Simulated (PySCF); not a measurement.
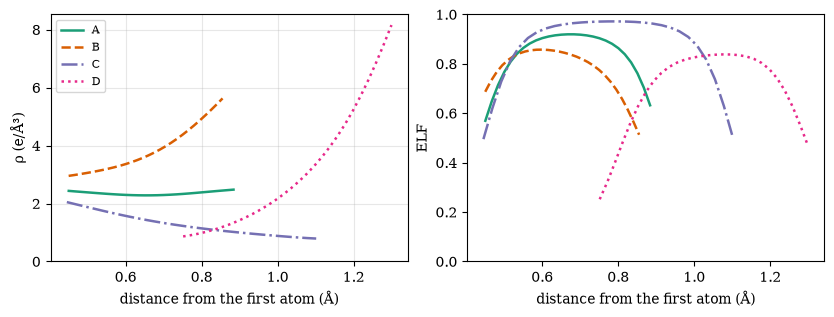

Figure. C₆H₉FO₂Si. Electron density and ELF along straight lines between neighbouring atoms. The curves leave out the atomic cores.

Geometry: GFN2-xTB.

Method: PySCF, PBE0/pcSseg-1, SCF density, gas phase, non-relativistic.

```yaml
atoms:
  - { symbol: C, position_ang: [-3.3138, -0.3038, -0.1298] }
  - { symbol: C, position_ang: [-1.9051, -0.3416, 0.4615] }
  - { symbol: Si, position_ang: [-0.6112, 0.5051, -0.6351] }
  - { symbol: F, position_ang: [-0.5510, -0.2728, -2.0594] }
  - { symbol: C, position_ang: [1.1109, 0.2758, 0.0684] }
  - { symbol: C, position_ang: [2.1999, -0.3117, -0.4297] }
  - { symbol: C, position_ang: [3.3142, -0.2259, 0.5607] }
  - { symbol: O, position_ang: [2.7653, 0.4651, 1.6623] }
  - { symbol: C, position_ang: [1.4697, 0.7756, 1.4131] }
  - { symbol: O, position_ang: [0.7715, 1.3613, 2.1933] }
  - { symbol: H, position_ang: [-4.0151, -0.8273, 0.5172] }
  - { symbol: H, position_ang: [-3.6563, 0.7212, -0.2452] }
  - { symbol: H, position_ang: [-3.3302, -0.7784, -1.1079] }
  - { symbol: H, position_ang: [-1.6211, -1.3848, 0.6250] }
  - { symbol: H, position_ang: [-1.9112, 0.1324, 1.4436] }
  - { symbol: H, position_ang: [-0.8776, 1.8895, -0.9958] }
  - { symbol: H, position_ang: [2.3145, -0.7880, -1.3848] }
  - { symbol: H, position_ang: [3.6598, -1.2133, 0.8889] }
  - { symbol: H, position_ang: [4.1770, 0.3307, 0.1768] }
```

Which curve belongs to which contact (C–C, C–O, C–Si and Si–F)? The first atom named is at distance zero.

Answer. Curve A: C–C (1.33 Å): ρ is about 2.3 e/Å³ halfway; the ELF peaks at about 0.90 between the atoms: a short, multiple covalent bond. Curve B: C–O (1.20 Å): ρ is about 3.4 e/Å³ halfway; the ELF peaks at about 0.85 between the atoms: a multiple bond. Curve C: C–Si (1.87 Å): ρ at the midpoint is about 0.95 e/Å³; the ELF peaks at about 1 between the atoms: localised, covalent bonding. Curve D: Si–F (1.62 Å): the density is about 1 e/Å³ at the midpoint; the ELF peaks at about 0.85 in the valence shell of F, 0.5 Å from its nucleus, and is about 0.50 at the midpoint.

Cost: the PBE0/pcSseg-1 NMR shielding run behind this (19 atoms in its input) took 1.7 min (wall time) on one thread of Arm Neoverse N1, with a peak memory of 1.1 GiB. The host was shared, so the time is rough.
